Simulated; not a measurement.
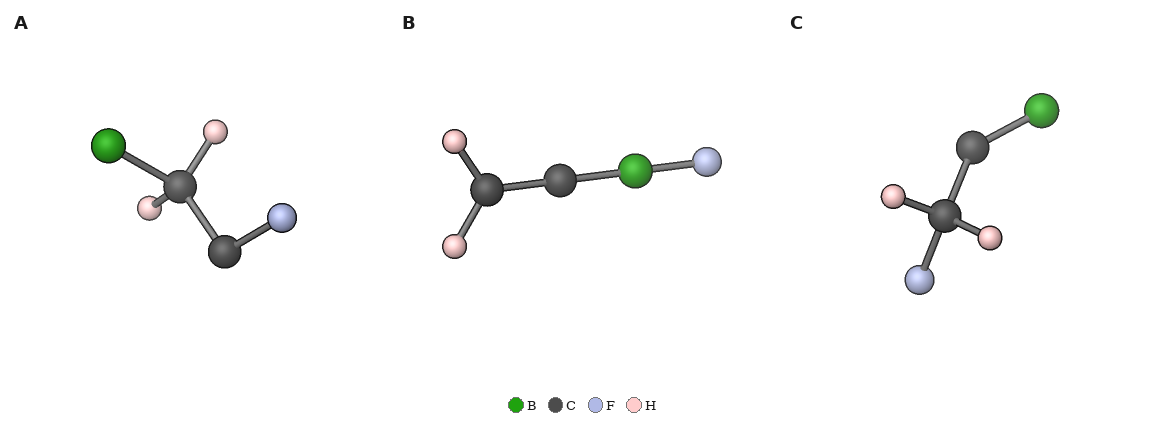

3 stationary structures of one formula. Geometries: PBE0-D4/def2-TZVP. Electronic energies: B3LYP-D4/def2-TZVPP, without zero-point energy. No frequency run is at hand to confirm each as a minimum.

Which is lowest in energy, and by how much?

Answer. B is lowest; A lies 120.9 kcal/mol above it (C1), C lies 127.3 kcal/mol above it (C1).

Time and hardware: 3 timed runs behind this (B3LYP-D4/def2-TZVPP) took 2.4 to 4.3 s of wall time each, on 2 threads of Intel Xeon Platinum 8259CL. Shared hosts; development build.
